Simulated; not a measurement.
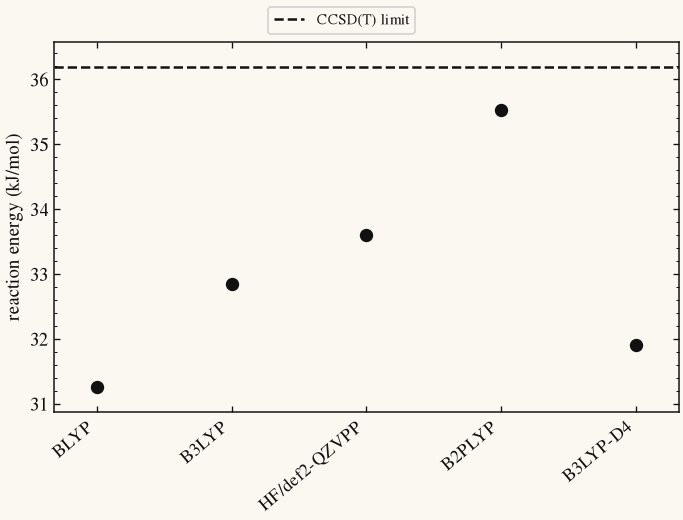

Electronic reaction energy of C₂H₆AlB (C[B]1[CH2][AlH]1) + CH₃BF₂Se (C[Se]B(F)F) → CH₃AlBF (F[B]1[CH2][AlH]1) + C₂H₆BFSe (C[Se]B(C)F) (SMILES in brackets) at several levels (functionals in def2-TZVPP unless a basis is named), isolated molecules at PBE0-D4 triple-zeta geometries, minima by their frequencies, no zero-point or thermal terms. The line is frozen-core CCSD(T) at the basis limit (MP2 extrapolated from triple and quadruple zeta, plus CCSD(T) less MP2 in a smaller set). B2PLYP holds a correlation term that converges slowly with the basis, so part of the distance to the limit is basis error. No dispersion term is added to BLYP, B3LYP and B2PLYP.

Q: What range do the values span, the line included?

A: From 31.3 kJ/mol (BLYP) to 36.2 kJ/mol (CCSD(T) limit).

Q: Give the values.

A:
| level | kJ/mol | less CCSD(T) limit |
| --- | --- | --- |
| BLYP | 31.3 | −4.9 |
| B3LYP | 32.8 | −3.3 |
| HF/def2-QZVPP | 33.6 | −2.6 |
| B2PLYP | 35.5 | −0.7 |
| B3LYP-D4 | 31.9 | −4.3 |
| CCSD(T) limit | 36.2 | 0.0 |

Known limits of this run: no scalar relativity up to krypton; outer-core shells are correlated without core-valence functions, which makes the correlated values less sure; one conformer of each flexible molecule.
